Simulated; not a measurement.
# 1T-TiTe₂ monolayer from above and from the side

1T-TiTe₂ monolayer; a = 3.679 Å in the plane. This is the relaxed structure, by PBE with D3(BJ) dispersion.

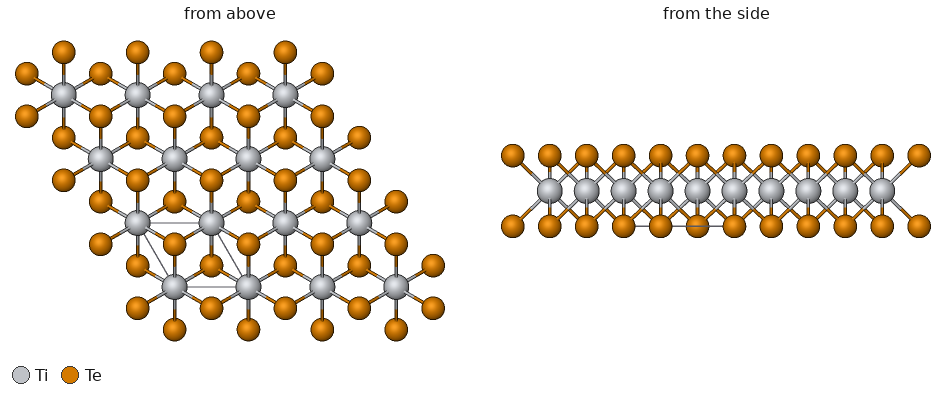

From bottom to top the planes hold Te, Ti, Te, and the layer measures 3.52 Å from the lowest to the highest nuclei. Each Ti has six Te neighbours, 2.76 Å away, at the corners of a distorted octahedron. Seen from above, the upper and lower neighbours of Ti show at different places, turned by about 60°, which tells the octahedron from a prism.

Run time: 46 s on 2 threads of Arm Neoverse V1, shared host (cell relaxation, PBE-D3(BJ), TiTe2, 3 atoms, k-mesh 12×12×1, cutoff 420 eV).
